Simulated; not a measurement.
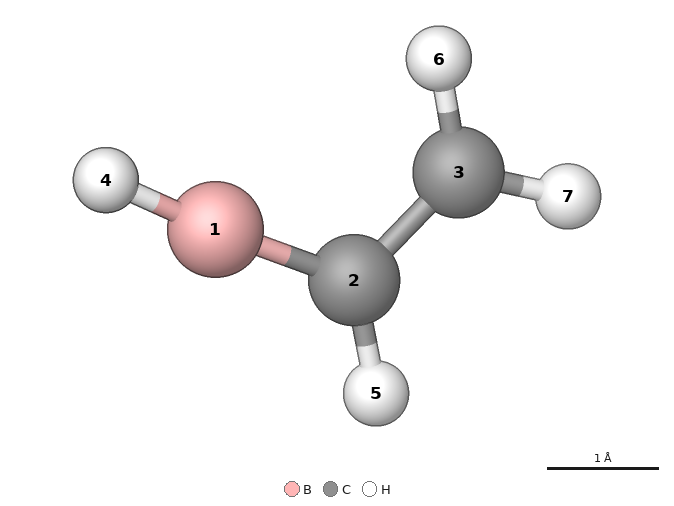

Orthographic view with a scale bar. The species has charge +1 and is a spin singlet. Computed geometry: PBE0-D4/def2-TZVP optimisation. No frequency run is at hand to confirm it as a minimum.

Reconstruct the coordinates (Å) as seen: x to the right, y up, z towards the viewer, origin at the mean of the atomic positions.

```xyz
7
C2H4B
B   -1.30  -0.12   0.42
C   -0.05  -0.58  -0.12
C    0.89   0.39  -0.22
H   -2.29   0.32   0.87
H    0.15  -1.60  -0.44
H    0.72   1.42   0.09
H    1.88   0.18  -0.61
```

The PBE0-D4/def2-TZVP run behind this (7 atoms in its input) needed 11 s (wall time) on 2 threads of Arm Neoverse V2. The host was shared, so the time is rough. The program was a development build.
